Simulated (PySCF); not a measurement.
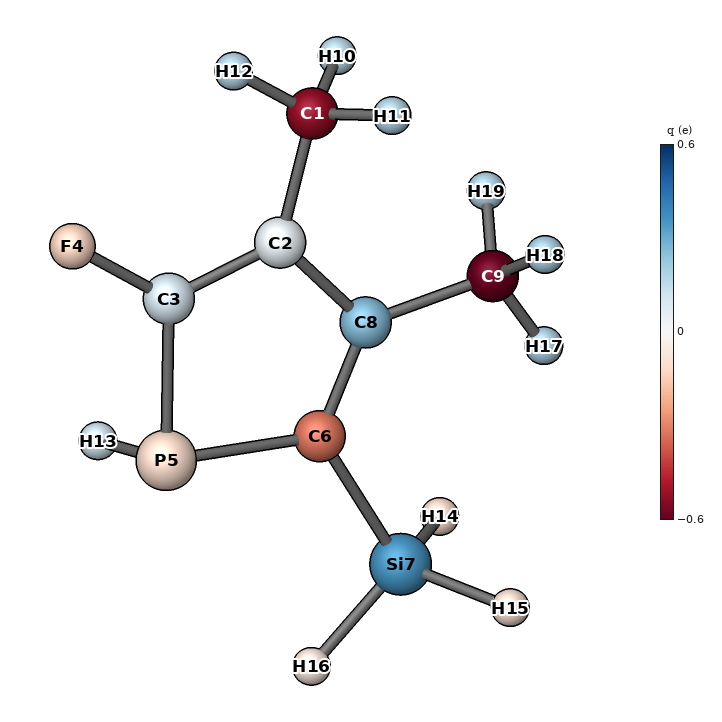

Atoms are coloured by their ESP-fitted charges. The geometry was computed by an optimisation with GFN2-xTB. No frequency run is at hand to confirm it as a minimum. Properties computed with PBE0/pcSseg-1, gas phase (PySCF 2.14.0).

List the ESP-fitted charges.

```csv
atom,value (e)
C1,−0.53
C2,0.04
C3,0.09
F4,−0.12
P5,−0.10
C6,−0.32
Si7,0.35
C8,0.25
C9,−0.60
H10,0.16
H11,0.17
H12,0.17
H13,0.12
H14,−0.10
H15,−0.08
H16,−0.06
H17,0.18
H18,0.18
H19,0.17
```

The geometry is semi-empirical. Around P, Si such bond lengths and angles can be off by a tenth of an ångström or more and by several degrees, and values that hang on the shape move with them.

Run time: the PBE0/pcSseg-1 NMR shielding run behind this (19 atoms in its input) needed 2.1 min of wall time on one thread (processor not recorded).
